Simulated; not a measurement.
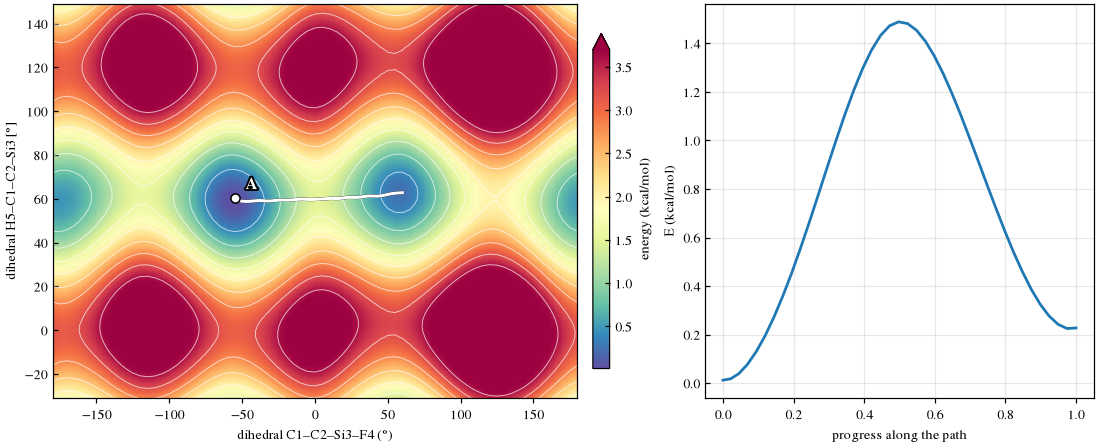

C₂H₆FSi, SMILES CC[SiH]F, spin multiplicity 2. The first coordinate is: dihedral C1–C2–Si3–F4; the second: dihedral H5–C1–C2–Si3. Nothing is relaxed (all other coordinates rigid). The scan uses a 12 × 11 grid. Points are written as (first, second). Energies are in kcal/mol, from the relaxed molecule at the same level. Method: UKS PBE0-D4/def2-SVP.

The picture shows a smooth colour map with a few white contour lines, a line along the lowest path, one colour for all values above the top of the scale, the energy along the path at the right, the start A. Between grid points the surface is interpolated.

Q: Describe the path and its barrier.

A: The easiest path leads from the well at (−60°, 59°) to the well at about (60°, 65°), about 0.22 kcal/mol higher (on a rigid scan; wells that are mirror images or exchange like atoms can differ by this much). Its highest point lies about 1.5 kcal/mol above the bottom of the first well on the interpolated surface, at (0°, 59°). Seen from the upper well the barrier is about 1.3 kcal/mol. The start is the relaxed structure and all else is held, so a fully relaxed path at this level can only be lower.

Timing: the run behind this (10 atoms in its input) took 13 min (wall time) on one thread of Arm Neoverse V1. The command was `dft run input.yaml --threads 1 --pin off --max-ram 2560MiB --backend cpu --events-out ev --progress --plain --runs-dir out`. The host was shared, and the program was a development build.
